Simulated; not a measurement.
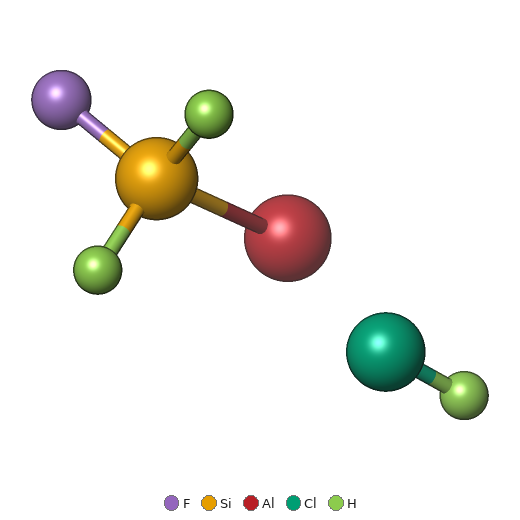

Computed geometry: PBE0-D4/def2-TZVP optimisation. No frequency run is at hand to confirm it as a minimum. Method: RKS PBE0-D4/def2-TZVPP.

Q: Give the HOMO energy (Kohn–Sham orbital) at this level.

A: −5.46 eV.

Q: Estimate the HOMO–LUMO gap.

A: 3.39 eV.

Q: Give the dispersion correction at this level.

A: −15.5 kJ/mol.

Timing: the PBE0-D4/def2-TZVPP run behind this (7 atoms in its input) needed 3.5 s (wall time) on 2 threads of Arm Neoverse V1. The host was shared, so the time is rough. The program was a development build.
